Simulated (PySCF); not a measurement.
# C3H10BN: core binding energies at several levels of theory, part 2 of 3

PySCF 2.14.0. Atoms count from 0. Earlier steps stand in the parts before.

## (6) Core holes by ΔSCF: PBE, X2C

Job settings and geometry (Å):

```
{"job": {"kind": "xps", "xc": "PBE"}, "charge": 0, "multiplicity": 1}
B     -2.656574    -0.053342    -0.066082
N     -1.423318    -0.314740     0.514138
C     -0.177618     0.378728     0.280612
C      0.870890    -0.480810    -0.414996
C      2.180165     0.256383    -0.640403
H     -3.601161    -0.750481     0.226634
H     -2.754279     0.866574    -0.847972
H     -1.341582    -1.090631     1.163382
H      0.234488     0.750754     1.237409
H     -0.397755     1.267163    -0.331703
H      1.050922    -1.388885     0.188298
H      0.455147    -0.831793    -1.374539
H      2.623414     0.589898     0.311776
H      2.920469    -0.381751    -1.145039
H      2.032629     1.151448    -1.265833
```

Method: delta-SCF UKS PBE, pcX-2 on the ionised atom, pcseg-1 elsewhere, spin-free X2C.

Log:

```text
ground state, core basis on atom 0 (B), 151 functions
  cycle   1  E = -199.66496759  |g| = 4.91e-01
  cycle   2  E = -199.59821806  |g| = 7.09e-01
  cycle   3  E = -199.73436457  |g| = 1.06e-01
  cycle   4  E = -199.73694279  |g| = 4.78e-02
  cycle   5  E = -199.73745174  |g| = 1.20e-02
  cycle   6  E = -199.73748650  |g| = 2.96e-03
  cycle   7  E = -199.73748837  |g| = 5.44e-04
  cycle   8  E = -199.73748869  |g| = 1.90e-04
  E(ground) = -199.73741583 Eh
hole in B 1s of atom 0
  cycle   1  E = -192.17710121  |g| = 1.17e+00
  cycle   2  E = -190.00626786  |g| = 1.94e+00
  cycle   3  E = -192.38632980  |g| = 6.00e-01
  cycle   4  E = -192.52456040  |g| = 3.73e-01
  cycle   5  E = -192.56243996  |g| = 2.58e-01
  cycle   6  E = -192.59286938  |g| = 6.81e-02
  cycle   7  E = -192.59527957  |g| = 1.19e-02
  cycle   8  E = -192.59538092  |g| = 5.27e-03
  cycle   9  E = -192.59540401  |g| = 2.67e-03
  cycle  10  E = -192.59541627  |g| = 1.12e-03
  cycle  11  E = -192.59541930  |g| = 5.17e-04
  cycle  12  E = -192.59541998  |g| = 2.24e-04
  E(ion) = -192.59528308 Eh   <S^2> = 0.7983   hole on atom = 1.000   binding energy = 194.347 eV
ground state, core basis on atom 1 (N), 151 functions
  cycle   1  E = -199.75315635  |g| = 9.22e-02
  cycle   2  E = -199.75280045  |g| = 4.76e-02
  cycle   3  E = -199.75234685  |g| = 6.65e-02
  cycle   4  E = -199.75327740  |g| = 6.15e-03
  cycle   5  E = -199.75328983  |g| = 4.58e-04
  E(ground) = -199.75312850 Eh
hole in N 1s of atom 1
  cycle   1  E = -184.19340914  |g| = 1.89e+00
  cycle   2  E = -183.12993705  |g| = 2.38e+00
  cycle   3  E = -184.82480054  |g| = 4.24e-01
  cycle   4  E = -184.87269531  |g| = 2.08e-01
  cycle   5  E = -184.89234234  |g| = 6.18e-02
  cycle   6  E = -184.89405701  |g| = 6.20e-03
  cycle   7  E = -184.89407376  |g| = 2.14e-03
  cycle   8  E = -184.89407585  |g| = 6.26e-04
  cycle   9  E = -184.89407571  |g| = 2.53e-04
  E(ion) = -184.89379802 Eh   <S^2> = 0.7591   hole on atom = 1.000   binding energy = 404.343 eV
ground state, core basis on atom 2 (C), 151 functions
  cycle   1  E = -199.74308480  |g| = 7.62e-02
  cycle   2  E = -199.74262587  |g| = 5.39e-02
  cycle   3  E = -199.74266726  |g| = 5.15e-02
  cycle   4  E = -199.74322532  |g| = 1.04e-02
  cycle   5  E = -199.74325119  |g| = 5.64e-04
  cycle   6  E = -199.74325146  |g| = 1.64e-04
  E(ground) = -199.74330779 Eh
hole in C 1s of atom 2
  cycle   1  E = -188.50290362  |g| = 1.53e+00
  cycle   2  E = -186.79992006  |g| = 2.43e+00
  cycle   3  E = -188.93096077  |g| = 5.02e-01
  cycle   4  E = -188.97530853  |g| = 4.33e-01
  cycle   5  E = -189.05531451  |g| = 8.79e-02
  cycle   6  E = -189.05853089  |g| = 2.45e-02
  cycle   7  E = -189.05886117  |g| = 5.52e-03
  cycle   8  E = -189.05887322  |g| = 2.22e-03
  cycle   9  E = -189.05887634  |g| = 3.49e-04
  E(ion) = -189.05901898 Eh   <S^2> = 0.7610   hole on atom = 1.000   binding energy = 290.734 eV
ground state, core basis on atom 3 (C), 151 functions
  cycle   1  E = -199.74263828  |g| = 7.29e-02
  cycle   2  E = -199.74254921  |g| = 2.56e-02
  cycle   3  E = -199.74243819  |g| = 3.34e-02
  cycle   4  E = -199.74269261  |g| = 5.77e-03
  cycle   5  E = -199.74270012  |g| = 5.28e-04
  cycle   6  E = -199.74270034  |g| = 1.52e-04
  E(ground) = -199.74279060 Eh
hole in C 1s of atom 3
  cycle   1  E = -188.52987535  |g| = 1.53e+00
  cycle   2  E = -187.37976044  |g| = 2.15e+00
  cycle   3  E = -189.02798485  |g| = 3.68e-01
  cycle   4  E = -189.06871221  |g| = 2.07e-01
  cycle   5  E = -189.08521316  |g| = 7.48e-02
  cycle   6  E = -189.08744970  |g| = 1.98e-02
  cycle   7  E = -189.08764792  |g| = 3.95e-03
  cycle   8  E = -189.08765536  |g| = 1.25e-03
  cycle   9  E = -189.08765553  |g| = 3.17e-04
  E(ion) = -189.08779990 Eh   <S^2> = 0.7608   hole on atom = 1.000   binding energy = 289.937 eV
ground state, core basis on atom 4 (C), 151 functions
  cycle   1  E = -199.74174068  |g| = 7.26e-02
  cycle   2  E = -199.74167323  |g| = 2.30e-02
  cycle   3  E = -199.74160523  |g| = 2.83e-02
  cycle   4  E = -199.74179508  |g| = 8.81e-04
  cycle   5  E = -199.74179499  |g| = 3.69e-04
  E(ground) = -199.74197332 Eh
hole in C 1s of atom 4
  cycle   1  E = -188.53605005  |g| = 1.52e+00
  cycle   2  E = -186.53142059  |g| = 2.33e+00
  cycle   3  E = -188.96237240  |g| = 4.59e-01
  cycle   4  E = -189.03776164  |g| = 3.16e-01
  cycle   5  E = -189.07680335  |g| = 1.35e-01
  cycle   6  E = -189.08454402  |g| = 3.50e-02
  cycle   7  E = -189.08519312  |g| = 8.19e-03
  cycle   8  E = -189.08522526  |g| = 3.46e-03
  cycle   9  E = -189.08523157  |g| = 9.80e-04
  cycle  10  E = -189.08523188  |g| = 3.48e-04
  E(ion) = -189.08540699 Eh   <S^2> = 0.7604   hole on atom = 1.000   binding energy = 289.980 eV
```

It took 20 s on 1 thread of Arm Neoverse V1, shared host; peak memory 0.53 GiB.

The holes in one table. −ε is the ground-state orbital energy:

```csv
hole,stands for,environment,ΔSCF (eV),−ε (eV),⟨S²⟩
B1s on B0,B0,"boron bonded to N, 2 H",194.35,176.4,0.798
N1s on N1,N1,"nitrogen bonded to C, B, H",404.34,381.0,0.759
C1s on C2,C2,sp3 CH2 bonded to N,290.73,270.0,0.761
C1s on C3,C3,sp3 CH2,289.94,269.2,0.761
C1s on C4,C4,methyl carbon,289.98,269.0,0.760
```

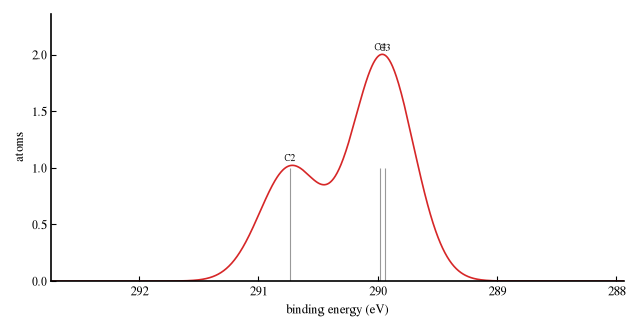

The C1s photoelectron lines, weighted by the number of atoms. Lines are broadened to a width of 0.60 eV (Gaussian).

## (7) Core holes by ΔSCF: HF, X2C

Settings changed since step 6:

```diff
@@ -1,2 +1,2 @@
-{"job": {"kind": "xps", "xc": "PBE"}, "charge": 0, "multiplicity": 1}
+{"job": {"kind": "xps", "xc": "HF"}, "charge": 0, "multiplicity": 1}
 B     -2.656574    -0.053342    -0.066082
```

Method: delta-SCF UKS HF, pcX-2 on the ionised atom, pcseg-1 elsewhere, spin-free X2C.

Log:

```text
ground state, core basis on atom 0 (B), 151 functions
  cycle   1  E = -198.57361516  |g| = 3.92e-01
  cycle   2  E = -198.62692454  |g| = 1.25e-01
  cycle   3  E = -198.63140375  |g| = 4.91e-02
  cycle   4  E = -198.63215412  |g| = 5.30e-03
  cycle   5  E = -198.63216482  |g| = 1.65e-03
  cycle   6  E = -198.63216601  |g| = 6.80e-04
  cycle   7  E = -198.63216619  |g| = 1.84e-04
  E(ground) = -198.63216619 Eh
hole in B 1s of atom 0
  cycle   1  E = -191.04993124  |g| = 1.15e+00
  cycle   2  E = -191.34410160  |g| = 4.94e-01
  cycle   3  E = -191.43884047  |g| = 1.49e-01
  cycle   4  E = -191.44861125  |g| = 4.40e-02
  cycle   5  E = -191.44993581  |g| = 1.87e-02
  cycle   6  E = -191.45090649  |g| = 1.71e-02
  cycle   7  E = -191.45197657  |g| = 1.68e-02
  cycle   8  E = -191.45256796  |g| = 1.69e-02
  cycle   9  E = -191.45071896  |g| = 1.61e-02
  cycle  10  E = -191.44020647  |g| = 5.71e-02
[... 30 cycles left out ...]
  cycle  41  E = -191.44160383  |g| = 1.69e-02
  cycle  42  E = -191.44296573  |g| = 1.34e-02
  cycle  43  E = -191.44327719  |g| = 1.30e-02
  cycle  44  E = -191.44424594  |g| = 1.27e-02
  cycle  45  E = -191.44531162  |g| = 1.39e-02
  cycle  46  E = -191.44324861  |g| = 1.48e-02
  cycle  47  E = -191.44375649  |g| = 1.44e-02
  cycle  48  E = -191.44318680  |g| = 1.53e-02
  cycle  49  E = -191.44339330  |g| = 1.50e-02
  cycle  50  E = -191.44373881  |g| = 1.48e-02
hole again with damping 0.5
  cycle   1  E = -191.04993124  |g| = 1.15e+00
  cycle   2  E = -191.34410160  |g| = 4.94e-01
  cycle   3  E = -191.44484959  |g| = 9.06e-02
  cycle   4  E = -191.44808399  |g| = 4.33e-02
  cycle   5  E = -191.44898860  |g| = 2.83e-02
  cycle   6  E = -191.45001346  |g| = 1.89e-02
  cycle   7  E = -191.45089314  |g| = 1.72e-02
  cycle   8  E = -191.45224490  |g| = 1.68e-02
  cycle   9  E = -191.45251062  |g| = 1.69e-02
  cycle  10  E = -191.45060317  |g| = 1.59e-02
[... 60 cycles left out ...]
  cycle  71  E = -191.44319694  |g| = 1.65e-02
  cycle  72  E = -191.44262225  |g| = 1.79e-02
  cycle  73  E = -191.44362569  |g| = 1.63e-02
  cycle  74  E = -191.44591278  |g| = 1.51e-02
  cycle  75  E = -191.44083377  |g| = 2.27e-02
  cycle  76  E = -191.44090391  |g| = 2.32e-02
  cycle  77  E = -191.44071883  |g| = 2.33e-02
  cycle  78  E = -191.44121607  |g| = 2.17e-02
  cycle  79  E = -191.44482675  |g| = 1.57e-02
  cycle  80  E = -191.44387656  |g| = 1.52e-02
hole again, all orbitals by overlap
  cycle   1  E = -191.04993124  |g| = 1.15e+00
  cycle   2  E = -191.34410160  |g| = 4.94e-01
  cycle   3  E = -191.44484959  |g| = 9.06e-02
  cycle   4  E = -191.44808399  |g| = 4.33e-02
  cycle   5  E = -191.44898860  |g| = 2.83e-02
  cycle   6  E = -191.45001346  |g| = 1.89e-02
  cycle   7  E = -191.45089314  |g| = 1.72e-02
  cycle   8  E = -191.45224490  |g| = 1.68e-02
  cycle   9  E = -191.45251062  |g| = 1.69e-02
  cycle  10  E = -191.45060317  |g| = 1.59e-02
[... 60 cycles left out ...]
  cycle  71  E = -191.44319694  |g| = 1.65e-02
  cycle  72  E = -191.44262225  |g| = 1.79e-02
  cycle  73  E = -191.44362569  |g| = 1.63e-02
  cycle  74  E = -191.44591278  |g| = 1.51e-02
  cycle  75  E = -191.44083377  |g| = 2.27e-02
  cycle  76  E = -191.44090391  |g| = 2.32e-02
  cycle  77  E = -191.44071883  |g| = 2.33e-02
  cycle  78  E = -191.44121607  |g| = 2.17e-02
  cycle  79  E = -191.44482675  |g| = 1.57e-02
  cycle  80  E = -191.44387656  |g| = 1.52e-02
  E(ion) = -191.44387656 Eh   <S^2> = 1.0433   hole on atom = 1.000   binding energy = 195.603 eV
ground state, core basis on atom 1 (N), 151 functions
  cycle   1  E = -198.65063739  |g| = 2.98e-02
  cycle   2  E = -198.65071533  |g| = 5.39e-03
  cycle   3  E = -198.65072036  |g| = 3.18e-03
  cycle   4  E = -198.65072236  |g| = 3.08e-04
  E(ground) = -198.65072236 Eh
hole in N 1s of atom 1
  cycle   1  E = -183.08647293  |g| = 1.85e+00
  cycle   2  E = -183.50269977  |g| = 1.03e+00
  cycle   3  E = -183.78186034  |g| = 1.10e-01
  cycle   4  E = -183.78641123  |g| = 2.31e-02
  cycle   5  E = -183.78694915  |g| = 1.31e-02
  cycle   6  E = -183.78718414  |g| = 5.67e-03
  cycle   7  E = -183.78723730  |g| = 1.94e-03
  cycle   8  E = -183.78724377  |g| = 5.17e-04
  cycle   9  E = -183.78724416  |g| = 1.71e-04
  E(ion) = -183.78724416 Eh   <S^2> = 0.7767   hole on atom = 1.000   binding energy = 404.456 eV
ground state, core basis on atom 2 (C), 151 functions
  cycle   1  E = -198.64030143  |g| = 3.06e-02
  cycle   2  E = -198.64041483  |g| = 8.99e-03
  cycle   3  E = -198.64043024  |g| = 3.82e-03
  cycle   4  E = -198.64043342  |g| = 4.22e-04
  E(ground) = -198.64043342 Eh
hole in C 1s of atom 2
  cycle   1  E = -187.37717652  |g| = 1.50e+00
  cycle   2  E = -187.71722520  |g| = 7.93e-01
  cycle   3  E = -187.92439092  |g| = 1.16e-01
  cycle   4  E = -187.93015761  |g| = 2.38e-02
  cycle   5  E = -187.93078797  |g| = 1.55e-02
  cycle   6  E = -187.93120042  |g| = 9.15e-03
  cycle   7  E = -187.93141030  |g| = 3.22e-03
  cycle   8  E = -187.93143430  |g| = 1.02e-03
  cycle   9  E = -187.93143586  |g| = 4.03e-04
  E(ion) = -187.93143586 Eh   <S^2> = 0.7894   hole on atom = 1.000   binding energy = 291.407 eV
ground state, core basis on atom 3 (C), 151 functions
  cycle   1  E = -198.64059802  |g| = 2.74e-02
  cycle   2  E = -198.64068886  |g| = 5.34e-03
  cycle   3  E = -198.64069527  |g| = 2.46e-03
  cycle   4  E = -198.64069680  |g| = 4.11e-04
  E(ground) = -198.64069680 Eh
hole in C 1s of atom 3
  cycle   1  E = -187.40996082  |g| = 1.50e+00
  cycle   2  E = -187.75713131  |g| = 7.85e-01
  cycle   3  E = -187.96046150  |g| = 1.10e-01
  cycle   4  E = -187.96561437  |g| = 2.35e-02
  cycle   5  E = -187.96618635  |g| = 1.57e-02
  cycle   6  E = -187.96657254  |g| = 8.87e-03
  cycle   7  E = -187.96677594  |g| = 2.66e-03
  cycle   8  E = -187.96679238  |g| = 8.31e-04
  cycle   9  E = -187.96679339  |g| = 3.18e-04
  E(ion) = -187.96679339 Eh   <S^2> = 0.7876   hole on atom = 1.000   binding energy = 290.452 eV
ground state, core basis on atom 4 (C), 151 functions
  cycle   1  E = -198.63794632  |g| = 2.42e-02
  cycle   2  E = -198.63800231  |g| = 4.79e-03
  cycle   3  E = -198.63800767  |g| = 1.90e-03
  cycle   4  E = -198.63800866  |g| = 2.71e-04
  E(ground) = -198.63800866 Eh
hole in C 1s of atom 4
  cycle   1  E = -187.41132990  |g| = 1.49e+00
  cycle   2  E = -187.77610390  |g| = 7.39e-01
  cycle   3  E = -187.95353884  |g| = 1.00e-01
  cycle   4  E = -187.95778363  |g| = 2.24e-02
  cycle   5  E = -187.95832518  |g| = 1.52e-02
  cycle   6  E = -187.95871800  |g| = 8.09e-03
  cycle   7  E = -187.95888202  |g| = 2.47e-03
  cycle   8  E = -187.95889457  |g| = 9.12e-04
  cycle   9  E = -187.95889567  |g| = 2.75e-04
  E(ion) = -187.95889567 Eh   <S^2> = 0.7858   hole on atom = 1.000   binding energy = 290.593 eV
```

It took 52 s on 1 thread of Arm Neoverse V1, shared host; peak memory 0.53 GiB.

**What went wrong.** The run did not converge. Numbers from the part that failed are no properties of the molecule.

## (8) Core-electron binding energies: SCAN, X2C

Settings changed since step 7:

```diff
@@ -1,2 +1,2 @@
-{"job": {"kind": "xps", "xc": "HF"}, "charge": 0, "multiplicity": 1}
+{"job": {"kind": "xps", "basis": "pcX-1"}, "charge": 0, "multiplicity": 1}
 B     -2.656574    -0.053342    -0.066082
```

With the program's defaults for keys left out, this is: delta-SCF UKS SCAN, pcX-1 on the ionised atom, pcseg-1 elsewhere, spin-free X2C.

Log:

```text
ground state, core basis on atom 0 (B), 130 functions
  cycle   1  E = -199.83446902  |g| = 4.71e-01
  cycle   2  E = -199.80403520  |g| = 5.86e-01
  cycle   3  E = -199.89608186  |g| = 9.19e-02
  cycle   4  E = -199.89805082  |g| = 3.78e-02
  cycle   5  E = -199.89837523  |g| = 9.96e-03
  cycle   6  E = -199.89839749  |g| = 2.97e-03
  cycle   7  E = -199.89840052  |g| = 5.45e-04
  cycle   8  E = -199.89839965  |g| = 2.82e-04
  E(ground) = -199.91068059 Eh
hole in B 1s of atom 0
  cycle   1  E = -192.31960138  |g| = 1.16e+00
  cycle   2  E = -190.43716653  |g| = 1.76e+00
  cycle   3  E = -192.53142128  |g| = 5.63e-01
  cycle   4  E = -192.67847901  |g| = 2.83e-01
  cycle   5  E = -192.70313269  |g| = 2.07e-01
  cycle   6  E = -192.72331079  |g| = 5.42e-02
  cycle   7  E = -192.72525307  |g| = 1.82e-02
  cycle   8  E = -192.72580070  |g| = 1.21e-02
  cycle   9  E = -192.72613518  |g| = 9.41e-03
  cycle  10  E = -192.72641018  |g| = 5.55e-03
  cycle  11  E = -192.72653962  |g| = 2.83e-03
  cycle  12  E = -192.72655855  |g| = 1.47e-03
  cycle  13  E = -192.72656008  |g| = 6.88e-04
  cycle  14  E = -192.72656193  |g| = 2.72e-04
  E(ion) = -192.73901360 Eh   <S^2> = 0.9176   hole on atom = 1.000   binding energy = 195.151 eV
ground state, core basis on atom 1 (N), 130 functions
  cycle   1  E = -199.89943908  |g| = 3.47e-02
  cycle   2  E = -199.89889856  |g| = 5.84e-02
  cycle   3  E = -199.89962364  |g| = 5.24e-03
  cycle   4  E = -199.89962850  |g| = 2.17e-03
  cycle   5  E = -199.89963004  |g| = 2.17e-04
  E(ground) = -199.90874697 Eh
hole in N 1s of atom 1
  cycle   1  E = -184.31068501  |g| = 1.86e+00
  cycle   2  E = -183.66835311  |g| = 2.06e+00
  cycle   3  E = -184.95595561  |g| = 3.96e-01
  cycle   4  E = -185.00303243  |g| = 1.23e-01
  cycle   5  E = -185.00978095  |g| = 4.54e-02
  cycle   6  E = -185.01081061  |g| = 6.56e-03
  cycle   7  E = -185.01083301  |g| = 2.04e-03
  cycle   8  E = -185.01083593  |g| = 9.13e-04
  cycle   9  E = -185.01083641  |g| = 4.30e-04
  E(ion) = -185.01914077 Eh   <S^2> = 0.7656   hole on atom = 1.000   binding energy = 405.167 eV
ground state, core basis on atom 2 (C), 130 functions
  cycle   1  E = -199.89807313  |g| = 4.33e-02
  cycle   2  E = -199.89747397  |g| = 6.62e-02
  cycle   3  E = -199.89842775  |g| = 8.35e-03
  cycle   4  E = -199.89843890  |g| = 5.08e-03
  cycle   5  E = -199.89844612  |g| = 4.71e-04
  E(ground) = -199.90925221 Eh
hole in C 1s of atom 2
  cycle   1  E = -188.62422518  |g| = 1.51e+00
  cycle   2  E = -187.61036088  |g| = 2.02e+00
  cycle   3  E = -189.10977097  |g| = 3.97e-01
  cycle   4  E = -189.15777622  |g| = 2.32e-01
  cycle   5  E = -189.18127753  |g| = 7.12e-02
  cycle   6  E = -189.18327753  |g| = 1.45e-02
  cycle   7  E = -189.18339984  |g| = 4.27e-03
  cycle   8  E = -189.18341611  |g| = 2.43e-03
  cycle   9  E = -189.18342159  |g| = 1.11e-03
  cycle  10  E = -189.18342284  |g| = 3.57e-04
  E(ion) = -189.19351313 Eh   <S^2> = 0.7702   hole on atom = 1.000   binding energy = 291.590 eV
ground state, core basis on atom 3 (C), 130 functions
  cycle   1  E = -199.89855444  |g| = 4.44e-02
  cycle   2  E = -199.89824414  |g| = 5.54e-02
  cycle   3  E = -199.89897967  |g| = 5.25e-03
  cycle   4  E = -199.89898147  |g| = 5.13e-03
  cycle   5  E = -199.89898770  |g| = 6.29e-04
  cycle   6  E = -199.89898700  |g| = 1.40e-04
  E(ground) = -199.91013686 Eh
hole in C 1s of atom 3
  cycle   1  E = -188.65366429  |g| = 1.51e+00
  cycle   2  E = -187.94870822  |g| = 1.84e+00
  cycle   3  E = -189.16591624  |g| = 3.48e-01
  cycle   4  E = -189.20780705  |g| = 1.32e-01
  cycle   5  E = -189.21420491  |g| = 5.99e-02
  cycle   6  E = -189.21570578  |g| = 1.28e-02
  cycle   7  E = -189.21578979  |g| = 4.11e-03
  cycle   8  E = -189.21580187  |g| = 1.62e-03
  cycle   9  E = -189.21580467  |g| = 7.33e-04
  cycle  10  E = -189.21580522  |g| = 2.54e-04
  E(ion) = -189.22628895 Eh   <S^2> = 0.7684   hole on atom = 1.000   binding energy = 290.722 eV
ground state, core basis on atom 4 (C), 130 functions
  cycle   1  E = -199.89801303  |g| = 4.25e-02
  cycle   2  E = -199.89774504  |g| = 5.23e-02
  cycle   3  E = -199.89840871  |g| = 3.04e-03
  cycle   4  E = -199.89840962  |g| = 2.82e-03
  cycle   5  E = -199.89841219  |g| = 6.71e-04
  cycle   6  E = -199.89841186  |g| = 1.48e-04
  E(ground) = -199.90962968 Eh
hole in C 1s of atom 4
  cycle   1  E = -188.66046804  |g| = 1.50e+00
  cycle   2  E = -188.10615968  |g| = 1.72e+00
  cycle   3  E = -189.16815320  |g| = 3.31e-01
  cycle   4  E = -189.19885888  |g| = 1.71e-01
  cycle   5  E = -189.21142310  |g| = 5.40e-02
  cycle   6  E = -189.21272641  |g| = 9.09e-03
  cycle   7  E = -189.21277458  |g| = 3.15e-03
  cycle   8  E = -189.21278259  |g| = 1.43e-03
  cycle   9  E = -189.21278508  |g| = 6.84e-04
  cycle  10  E = -189.21278494  |g| = 2.46e-04
  E(ion) = -189.22327516 Eh   <S^2> = 0.7673   hole on atom = 1.000   binding energy = 290.791 eV
```

Wall time 29 s (1 thread of Arm Neoverse V1, shared host); peak memory 0.53 GiB.

The holes in one table. −ε is the ground-state orbital energy:

| hole | stands for | environment | ΔSCF (eV) | −ε (eV) | ⟨S²⟩ |
| --- | --- | --- | --- | --- | --- |
| B1s on B0 | B0 | boron bonded to N, 2 H | 195.15 (doubtful) | 179.3 | 0.918 |
| N1s on N1 | N1 | nitrogen bonded to C, B, H | 405.17 | 386.0 | 0.766 |
| C1s on C2 | C2 | sp3 CH2 bonded to N | 291.59 | 274.4 | 0.770 |
| C1s on C3 | C3 | sp3 CH2 | 290.72 | 273.6 | 0.768 |
| C1s on C4 | C4 | methyl carbon | 290.79 | 273.4 | 0.767 |

Doubtful: the ion did not converge, its hole moved, or its ⟨S²⟩ is well above 0.75.

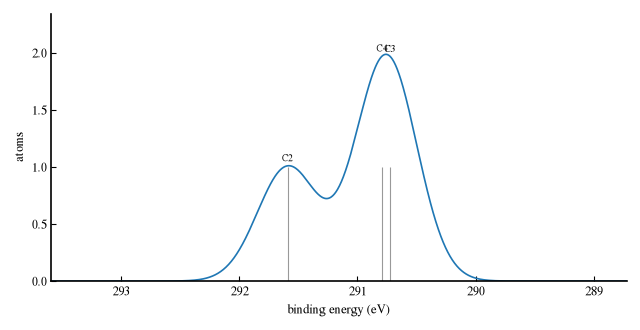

The C1s photoelectron lines, weighted by the number of atoms. Lines are broadened to a width of 0.60 eV (Gaussian).

(Part 2 of 3 ends here.)
